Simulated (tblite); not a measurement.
## BNH₆: geometry relaxation

System: BNH₆, SMILES [BH3-][NH3+].
Method: GFN2-xTB geometry optimisation, gas phase (tblite 0.8.0).

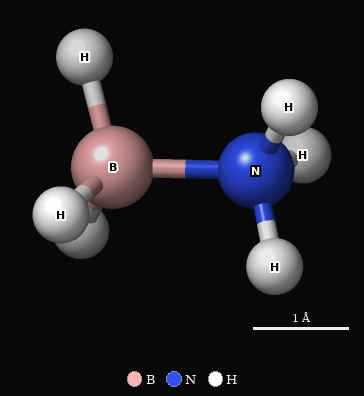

*The input geometry (ball-and-stick view, seen on its broad side).*

Bond lengths as drawn: B–H 1.19 to 1.22 Å, B–N 1.51 Å and H–N 1.02 to 1.07 Å.

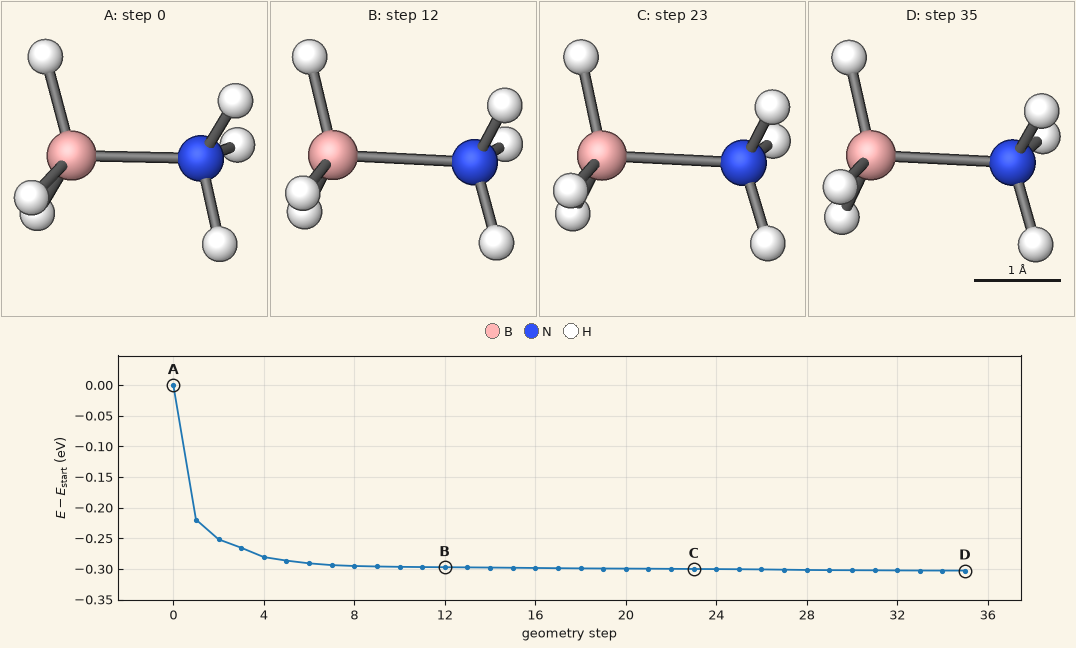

*Frames of the relaxation (ball-and-stick view, seen on its broad side) above the curves, on which the letters mark them (steps are counted from 0).*

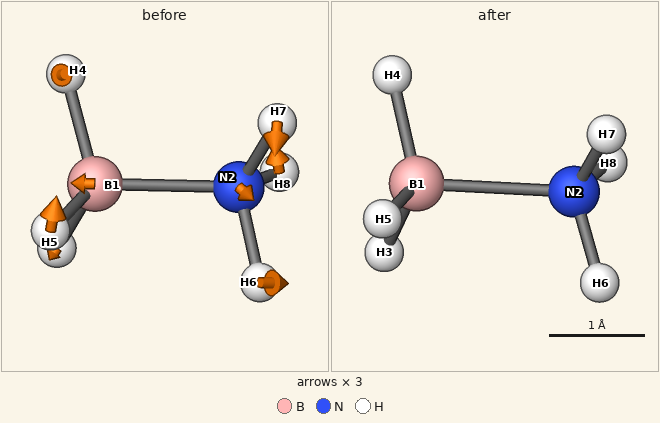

*Before (left) and after (right) the relaxation, at one scale (ball-and-stick view, seen on its broad side). The orange arrows give the displacements, magnified 3 times.*

After 35 geometry steps the energy has fallen by 0.303 eV. The largest force component goes from 2.7 to 0.007 eV/Å. The largest moves after the best rigid fit, 0.14 Å, are those of H5, H6 and H7. Largest moves by element: H 0.14 Å, B 0.09 Å, N 0.08 Å. Among the contacts that change: B1–N2 1.513 → 1.658 Å, N2–H6 1.069 → 1.013 Å, N2–H7 1.060 → 1.013 Å, B1–H5 1.223 → 1.191 Å. Among the angles that change: H3–B1–H5 105.3° → 113.1°, N2–B1–H5 112.1° → 105.6°, B1–N2–H8 114.7° → 108.6°. (Atoms are counted from 1 in the order of the input.)

The input that produced these results follows, with the program's output.

### The input
```
{"job": {"kind": "relax", "xc": "GFN2-xTB", "basis": "xTB"}, "charge": 0, "multiplicity": 1}
B     -0.733200     0.099800    -0.018300
N      0.771500    -0.054100    -0.020100
H     -1.193900    -0.611800    -0.850800
H     -0.948400     1.265300    -0.233200
H     -1.232100    -0.269500     1.034900
H      0.914900    -1.046600     0.350400
H      1.234700     0.641600     0.631900
H      1.204700    -0.005900    -0.943900
```

The first line tells a small driver script what to run in tblite; the rest is the geometry in Å.

Launch command:
```bash
OMP_NUM_THREADS=1 python <driver script> task.json out
```

### Output
```
step      E/eV     max force
  0    -195.68557    3.487
  1    -195.90490    0.997
  2    -195.93722    0.459
  3    -195.95093    0.431
  4    -195.96616    0.284
  5    -195.97191    0.280
  6    -195.97636    0.212
  7    -195.97926    0.117
  8    -195.98070    0.101
  9    -195.98149    0.068
 10    -195.98207    0.068
 11    -195.98244    0.054
 12    -195.98269    0.056
 13    -195.98294    0.047
 14    -195.98323    0.054
 15    -195.98357    0.053
 16    -195.98393    0.065
 17    -195.98430    0.067
 18    -195.98460    0.052
 19    -195.98479    0.039
 20    -195.98494    0.036
 21    -195.98512    0.042
 22    -195.98535    0.055
 23    -195.98558    0.056
 24    -195.98578    0.046
 25    -195.98598    0.050
 26    -195.98628    0.068
 27    -195.98674    0.083
 28    -195.98720    0.066
 29    -195.98746    0.041
 30    -195.98759    0.034
 31    -195.98772    0.043
 32    -195.98790    0.044
 33    -195.98806    0.031
 34    -195.98814    0.019
 35    -195.98815    0.008
```

### Trajectory as extended XYZ (Å, eV, eV/Å), 26 of the 36 frames kept, from step=0 to step=35
```
8
Properties=species:S:1:pos:R:3:forces:R:3 step=0 energy=-195.68557
B    -0.7332    0.0998   -0.0183   -2.4300   0.4940   0.1560
N     0.7715   -0.0541   -0.0201    2.7400  -1.4290   1.6150
H    -1.1939   -0.6118   -0.8508    0.0450  -0.0310  -0.4010
H    -0.9484    1.2653   -0.2332   -0.2050  -0.1140  -0.0030
H    -1.2321   -0.2695    1.0349    0.5100   0.3230  -0.1180
H     0.9149   -1.0466    0.3504    0.1320   1.7060  -0.5440
H     1.2347    0.6416    0.6319   -0.5960  -1.1030  -0.9480
H     1.2047   -0.0059   -0.9439   -0.1960   0.1540   0.2420
8
Properties=species:S:1:pos:R:3:forces:R:3 step=1 energy=-195.90490
B    -0.7680    0.1069   -0.0161   -0.9830   0.1390   0.0890
N     0.8106   -0.0745    0.0029    0.7450  -0.1840  -0.1240
H    -1.1933   -0.6122   -0.8565    0.0060  -0.0150  -0.3640
H    -0.9513    1.2637   -0.2333   -0.2000   0.0270  -0.0190
H    -1.2248   -0.2649    1.0333    0.2890   0.2540   0.0580
H     0.9168   -1.0222    0.3426    0.3500   0.0940   0.1170
H     1.2261    0.6259    0.6184   -0.0410  -0.3870  -0.1430
H     1.2019   -0.0037   -0.9405   -0.1670   0.0720   0.3870
8
Properties=species:S:1:pos:R:3:forces:R:3 step=3 energy=-195.95093
B    -0.8040    0.1115   -0.0151   -0.1070  -0.0250  -0.1250
N     0.8321   -0.0835    0.0033   -0.2650  -0.0450  -0.0210
H    -1.1934   -0.6123   -0.8715   -0.0460   0.0370  -0.2130
H    -0.9605    1.2657   -0.2342   -0.2010   0.0830  -0.0290
H    -1.2136   -0.2546    1.0377    0.0880   0.1420   0.1890
H     0.9324   -1.0209    0.3482    0.3290  -0.2250   0.1640
H     1.2267    0.6130    0.6153    0.1480  -0.0210   0.1440
H     1.1985   -0.0001   -0.9329    0.0540   0.0540  -0.1090
8
Properties=species:S:1:pos:R:3:forces:R:3 step=4 energy=-195.96616
B    -0.8257    0.1130   -0.0191    0.2200  -0.0550  -0.1070
N     0.8333   -0.0902    0.0041   -0.2830  -0.0040   0.0270
H    -1.1951   -0.6110   -0.8862   -0.0840   0.0600  -0.0930
H    -0.9720    1.2695   -0.2357   -0.1740   0.0420  -0.0350
H    -1.2051   -0.2446    1.0465   -0.0070   0.0900   0.1180
H     0.9514   -1.0276    0.3563    0.2430  -0.0640   0.0350
H     1.2321    0.6060    0.6187    0.0680  -0.0650   0.0660
H     1.1991    0.0037   -0.9339    0.0170  -0.0030  -0.0110
8
Properties=species:S:1:pos:R:3:forces:R:3 step=6 energy=-195.97636
B    -0.8330    0.1121   -0.0256    0.2100  -0.0120   0.0260
N     0.8251   -0.0964    0.0063   -0.0250  -0.0030   0.0270
H    -1.2008   -0.6068   -0.9018   -0.0740   0.0700   0.0360
H    -0.9896    1.2733   -0.2387   -0.0850  -0.0630  -0.0340
H    -1.1985   -0.2318    1.0571   -0.0340   0.0580  -0.0680
H     0.9780   -1.0329    0.3628    0.1030   0.0760  -0.0800
H     1.2381    0.5953    0.6229   -0.0430  -0.0840  -0.0110
H     1.1989    0.0059   -0.9320   -0.0520  -0.0420   0.1040
8
Properties=species:S:1:pos:R:3:forces:R:3 step=7 energy=-195.97926
B    -0.8278    0.1112   -0.0269    0.0760   0.0140   0.0500
N     0.8206   -0.0978    0.0075    0.0810  -0.0150   0.0180
H    -1.2045   -0.6037   -0.9049   -0.0440   0.0630   0.0710
H    -0.9967    1.2728   -0.2405   -0.0330  -0.0870  -0.0300
H    -1.1979   -0.2269    1.0583   -0.0230   0.0430  -0.1060
H     0.9880   -1.0327    0.3624    0.0530   0.0500  -0.0770
H     1.2388    0.5905    0.6241   -0.0560  -0.0390   0.0030
H     1.1977    0.0053   -0.9291   -0.0550  -0.0280   0.0700
8
Properties=species:S:1:pos:R:3:forces:R:3 step=8 energy=-195.98070
B    -0.8225    0.1109   -0.0267   -0.0240   0.0200   0.0320
N     0.8192   -0.0983    0.0084    0.0980  -0.0120   0.0190
H    -1.2070   -0.6011   -0.9043   -0.0210   0.0460   0.0720
H    -1.0002    1.2708   -0.2418    0.0000  -0.0690  -0.0270
H    -1.1986   -0.2243    1.0567   -0.0150   0.0290  -0.0830
H     0.9930   -1.0318    0.3606    0.0380  -0.0110  -0.0460
H     1.2381    0.5882    0.6248   -0.0410   0.0030   0.0290
H     1.1962    0.0044   -0.9268   -0.0340  -0.0060   0.0040
8
Properties=species:S:1:pos:R:3:forces:R:3 step=10 energy=-195.98207
B    -0.8194    0.1114   -0.0255   -0.0400   0.0020  -0.0100
N     0.8219   -0.0994    0.0099    0.0240  -0.0090   0.0080
H    -1.2102   -0.5968   -0.9004   -0.0100  -0.0050   0.0270
H    -1.0031    1.2664   -0.2445    0.0240   0.0110  -0.0270
H    -1.2002   -0.2207    1.0522   -0.0250   0.0010   0.0130
H     0.9996   -1.0326    0.3571    0.0330  -0.0590  -0.0080
H     1.2358    0.5870    0.6277   -0.0070   0.0330   0.0460
H     1.1936    0.0037   -0.9256    0.0000   0.0260  -0.0480
8
Properties=species:S:1:pos:R:3:forces:R:3 step=11 energy=-195.98244
B    -0.8202    0.1117   -0.0254   -0.0090  -0.0040  -0.0110
N     0.8238   -0.1003    0.0106   -0.0020  -0.0090   0.0010
H    -1.2115   -0.5954   -0.8990   -0.0130  -0.0280   0.0060
H    -1.0038    1.2652   -0.2461    0.0300   0.0360  -0.0270
H    -1.2010   -0.2192    1.0512   -0.0310  -0.0060   0.0390
H     1.0032   -1.0343    0.3560    0.0270  -0.0370  -0.0090
H     1.2350    0.5870    0.6297   -0.0050   0.0170   0.0280
H     1.1926    0.0041   -0.9261    0.0030   0.0310  -0.0270
8
Properties=species:S:1:pos:R:3:forces:R:3 step=13 energy=-195.98294
B    -0.8219    0.1119   -0.0255    0.0210  -0.0050   0.0100
N     0.8264   -0.1021    0.0116   -0.0220  -0.0020  -0.0060
H    -1.2142   -0.5954   -0.8973   -0.0100  -0.0390  -0.0060
H    -1.0032    1.2657   -0.2497    0.0380   0.0230  -0.0160
H    -1.2035   -0.2170    1.0520   -0.0210   0.0030   0.0250
H     1.0098   -1.0379    0.3538    0.0120   0.0200  -0.0230
H     1.2334    0.5870    0.6333   -0.0150  -0.0280  -0.0140
H     1.1914    0.0066   -0.9274   -0.0030   0.0280   0.0290
8
Properties=species:S:1:pos:R:3:forces:R:3 step=14 energy=-195.98323
B    -0.8222    0.1119   -0.0252    0.0140  -0.0040   0.0170
N     0.8273   -0.1031    0.0120   -0.0300   0.0020  -0.0070
H    -1.2159   -0.5967   -0.8961   -0.0010  -0.0300   0.0020
H    -1.0014    1.2667   -0.2523    0.0400  -0.0040  -0.0070
H    -1.2059   -0.2160    1.0533   -0.0050   0.0160   0.0010
H     1.0137   -1.0396    0.3517    0.0050   0.0380  -0.0260
H     1.2319    0.5866    0.6352   -0.0170  -0.0440  -0.0260
H     1.1906    0.0089   -0.9276   -0.0050   0.0270   0.0460
8
Properties=species:S:1:pos:R:3:forces:R:3 step=15 energy=-195.98357
B    -0.8220    0.1118   -0.0247   -0.0060  -0.0050   0.0140
N     0.8275   -0.1040    0.0123   -0.0360   0.0030  -0.0070
H    -1.2179   -0.5987   -0.8943    0.0100  -0.0150   0.0130
H    -0.9981    1.2678   -0.2555    0.0380  -0.0350   0.0050
H    -1.2089   -0.2146    1.0546    0.0140   0.0310  -0.0220
H     1.0180   -1.0411    0.3487   -0.0020   0.0400  -0.0230
H     1.2299    0.5855    0.6371   -0.0130  -0.0460  -0.0240
H     1.1897    0.0122   -0.9272   -0.0050   0.0260   0.0460
8
Properties=species:S:1:pos:R:3:forces:R:3 step=17 energy=-195.98430
B    -0.8216    0.1108   -0.0231   -0.0340  -0.0100  -0.0130
N     0.8253   -0.1058    0.0126   -0.0250   0.0030  -0.0030
H    -1.2216   -0.6042   -0.8890    0.0230   0.0080   0.0210
H    -0.9882    1.2678   -0.2624    0.0150  -0.0580   0.0160
H    -1.2149   -0.2097    1.0563    0.0380   0.0470  -0.0290
H     1.0269   -1.0427    0.3406   -0.0160  -0.0010  -0.0050
H     1.2247    0.5812    0.6404    0.0020  -0.0130   0.0140
H     1.1875    0.0213   -0.9246   -0.0030   0.0250   0.0000
8
Properties=species:S:1:pos:R:3:forces:R:3 step=18 energy=-195.98460
B    -0.8222    0.1101   -0.0227   -0.0200  -0.0120  -0.0210
N     0.8236   -0.1065    0.0126   -0.0050   0.0030   0.0000
H    -1.2226   -0.6063   -0.8864    0.0170   0.0030   0.0090
H    -0.9837    1.2663   -0.2648   -0.0020  -0.0390   0.0100
H    -1.2164   -0.2063    1.0564    0.0330   0.0400  -0.0080
H     1.0304   -1.0431    0.3371   -0.0230  -0.0220   0.0000
H     1.2225    0.5788    0.6420    0.0040   0.0030   0.0310
H     1.1865    0.0258   -0.9233   -0.0040   0.0230  -0.0200
8
Properties=species:S:1:pos:R:3:forces:R:3 step=20 energy=-195.98494
B    -0.8238    0.1089   -0.0233    0.0260  -0.0070  -0.0090
N     0.8221   -0.1072    0.0127    0.0230   0.0030   0.0020
H    -1.2230   -0.6087   -0.8840   -0.0020  -0.0190  -0.0140
H    -0.9797    1.2632   -0.2671   -0.0220   0.0090  -0.0090
H    -1.2161   -0.2004    1.0564    0.0140   0.0170   0.0240
H     1.0332   -1.0446    0.3333   -0.0300  -0.0180  -0.0090
H     1.2205    0.5758    0.6452   -0.0030   0.0020   0.0280
H     1.1850    0.0317   -0.9224   -0.0070   0.0130  -0.0120
8
Properties=species:S:1:pos:R:3:forces:R:3 step=21 energy=-195.98512
B    -0.8241    0.1080   -0.0239    0.0420   0.0000   0.0050
N     0.8221   -0.1075    0.0128    0.0280   0.0030   0.0010
H    -1.2231   -0.6103   -0.8832   -0.0070  -0.0260  -0.0180
H    -0.9785    1.2617   -0.2684   -0.0270   0.0260  -0.0200
H    -1.2152   -0.1967    1.0571    0.0070   0.0040   0.0280
H     1.0335   -1.0459    0.3312   -0.0300  -0.0040  -0.0170
H     1.2194    0.5744    0.6477   -0.0070  -0.0090   0.0160
H     1.1841    0.0351   -0.9225   -0.0060   0.0060   0.0040
8
Properties=species:S:1:pos:R:3:forces:R:3 step=22 energy=-195.98535
B    -0.8237    0.1068   -0.0247    0.0430   0.0110   0.0190
N     0.8225   -0.1078    0.0130    0.0230   0.0030   0.0010
H    -1.2234   -0.6131   -0.8823   -0.0060  -0.0260  -0.0110
H    -0.9772    1.2600   -0.2705   -0.0300   0.0340  -0.0310
H    -1.2139   -0.1917    1.0585    0.0030  -0.0100   0.0230
H     1.0332   -1.0477    0.3280   -0.0240   0.0110  -0.0250
H     1.2178    0.5724    0.6515   -0.0070  -0.0220   0.0020
H     1.1827    0.0398   -0.9225   -0.0010  -0.0010   0.0230
8
Properties=species:S:1:pos:R:3:forces:R:3 step=24 energy=-195.98578
B    -0.8205    0.1053   -0.0252   -0.0080   0.0260   0.0170
N     0.8237   -0.1080    0.0133   -0.0100   0.0040  -0.0010
H    -1.2238   -0.6196   -0.8799    0.0130  -0.0020   0.0270
H    -0.9756    1.2583   -0.2766   -0.0250   0.0140  -0.0360
H    -1.2115   -0.1830    1.0618    0.0100  -0.0220  -0.0030
H     1.0311   -1.0510    0.3201   -0.0060   0.0110  -0.0250
H     1.2144    0.5677    0.6590    0.0070  -0.0260  -0.0050
H     1.1804    0.0491   -0.9217    0.0200  -0.0050   0.0250
8
Properties=species:S:1:pos:R:3:forces:R:3 step=25 energy=-195.98598
B    -0.8190    0.1053   -0.0249   -0.0380   0.0260   0.0040
N     0.8238   -0.1079    0.0134   -0.0260   0.0040  -0.0020
H    -1.2238   -0.6226   -0.8781    0.0220   0.0120   0.0430
H    -0.9756    1.2582   -0.2804   -0.0200  -0.0020  -0.0300
H    -1.2104   -0.1800    1.0633    0.0130  -0.0190  -0.0130
H     1.0300   -1.0522    0.3159    0.0000  -0.0020  -0.0170
H     1.2131    0.5651    0.6622    0.0180  -0.0170   0.0030
H     1.1800    0.0529   -0.9206    0.0300  -0.0010   0.0100
8
Properties=species:S:1:pos:R:3:forces:R:3 step=27 energy=-195.98674
B    -0.8167    0.1073   -0.0238   -0.0770   0.0080  -0.0300
N     0.8228   -0.1075    0.0138   -0.0370   0.0060  -0.0050
H    -1.2220   -0.6331   -0.8679    0.0220   0.0300   0.0560
H    -0.9775    1.2572   -0.2974   -0.0080  -0.0370   0.0000
H    -1.2050   -0.1691    1.0684    0.0060   0.0020  -0.0220
H     1.0265   -1.0571    0.2984    0.0060  -0.0270   0.0060
H     1.2095    0.5531    0.6753    0.0410   0.0050   0.0220
H     1.1806    0.0682   -0.9159    0.0470   0.0130  -0.0270
8
Properties=species:S:1:pos:R:3:forces:R:3 step=28 energy=-195.98720
B    -0.8173    0.1091   -0.0235   -0.0580  -0.0050  -0.0310
N     0.8215   -0.1072    0.0139   -0.0160   0.0080  -0.0070
H    -1.2202   -0.6398   -0.8600    0.0020   0.0200   0.0380
H    -0.9797    1.2557   -0.3092   -0.0060  -0.0370   0.0160
H    -1.2005   -0.1613    1.0715   -0.0110   0.0130  -0.0170
H     1.0240   -1.0608    0.2864    0.0020  -0.0190   0.0100
H     1.2081    0.5443    0.6846    0.0420   0.0050   0.0170
H     1.1822    0.0790   -0.9128    0.0450   0.0160  -0.0260
8
Properties=species:S:1:pos:R:3:forces:R:3 step=29 energy=-195.98746
B    -0.8189    0.1101   -0.0239   -0.0200  -0.0120  -0.0150
N     0.8208   -0.1069    0.0137    0.0050   0.0080  -0.0080
H    -1.2190   -0.6429   -0.8555   -0.0190   0.0000   0.0120
H    -0.9818    1.2543   -0.3150   -0.0070  -0.0210   0.0180
H    -1.1979   -0.1571    1.0728   -0.0260   0.0160  -0.0070
H     1.0224   -1.0627    0.2804   -0.0040  -0.0050   0.0070
H     1.2085    0.5394    0.6895    0.0330   0.0000   0.0070
H     1.1841    0.0846   -0.9112    0.0360   0.0140  -0.0140
8
Properties=species:S:1:pos:R:3:forces:R:3 step=31 energy=-195.98772
B    -0.8213    0.1103   -0.0246    0.0270  -0.0090   0.0140
N     0.8209   -0.1062    0.0132    0.0250   0.0050  -0.0040
H    -1.2195   -0.6442   -0.8529   -0.0320  -0.0240  -0.0160
H    -0.9841    1.2526   -0.3167   -0.0110   0.0080   0.0060
H    -1.1978   -0.1544    1.0729   -0.0300   0.0090   0.0040
H     1.0211   -1.0635    0.2782   -0.0090   0.0170  -0.0060
H     1.2110    0.5366    0.6918    0.0140  -0.0100  -0.0110
H     1.1876    0.0876   -0.9109    0.0180   0.0040   0.0130
8
Properties=species:S:1:pos:R:3:forces:R:3 step=32 energy=-195.98790
B    -0.8221    0.1100   -0.0249    0.0370  -0.0040   0.0210
N     0.8216   -0.1055    0.0126    0.0270   0.0020   0.0000
H    -1.2209   -0.6461   -0.8510   -0.0280  -0.0260  -0.0210
H    -0.9859    1.2514   -0.3180   -0.0100   0.0170  -0.0010
H    -1.1989   -0.1519    1.0731   -0.0230   0.0030   0.0060
H     1.0199   -1.0639    0.2760   -0.0090   0.0250  -0.0140
H     1.2134    0.5344    0.6936    0.0010  -0.0140  -0.0190
H     1.1909    0.0904   -0.9105    0.0050  -0.0030   0.0260
8
Properties=species:S:1:pos:R:3:forces:R:3 step=34 energy=-195.98814
B    -0.8215    0.1095   -0.0247    0.0080   0.0010   0.0050
N     0.8231   -0.1043    0.0118    0.0080  -0.0020   0.0050
H    -1.2239   -0.6519   -0.8462   -0.0030  -0.0060  -0.0050
H    -0.9884    1.2497   -0.3233   -0.0010   0.0040  -0.0010
H    -1.2010   -0.1457    1.0746    0.0000   0.0000   0.0000
H     1.0176   -1.0649    0.2685   -0.0010   0.0090  -0.0110
H     1.2162    0.5285    0.6984   -0.0050  -0.0030  -0.0110
H     1.1961    0.0979   -0.9083   -0.0050  -0.0050   0.0180
8
Properties=species:S:1:pos:R:3:forces:R:3 step=35 energy=-195.98815
B    -0.8211    0.1096   -0.0246   -0.0020   0.0000  -0.0010
N     0.8231   -0.1043    0.0120    0.0010  -0.0010   0.0030
H    -1.2242   -0.6531   -0.8452    0.0010   0.0000   0.0000
H    -0.9883    1.2496   -0.3248    0.0000  -0.0010   0.0010
H    -1.2010   -0.1444    1.0750    0.0020   0.0010  -0.0010
H     1.0177   -1.0652    0.2665    0.0000   0.0010  -0.0060
H     1.2157    0.5274    0.6995   -0.0010   0.0020  -0.0040
H     1.1961    0.0994   -0.9075   -0.0020  -0.0020   0.0070
```

### Results in brief

```csv
quantity,value
outcome,converged
total energy,−195.9882 eV
hardware,"1 CPU thread, shared host"
peak memory,0.19 GiB
```

Run time: the GFN2-xTB geometry optimisation behind this (8 atoms in its input) needed 0.05 s of wall time on one thread of Arm Neoverse V2. The machine was shared with other jobs.
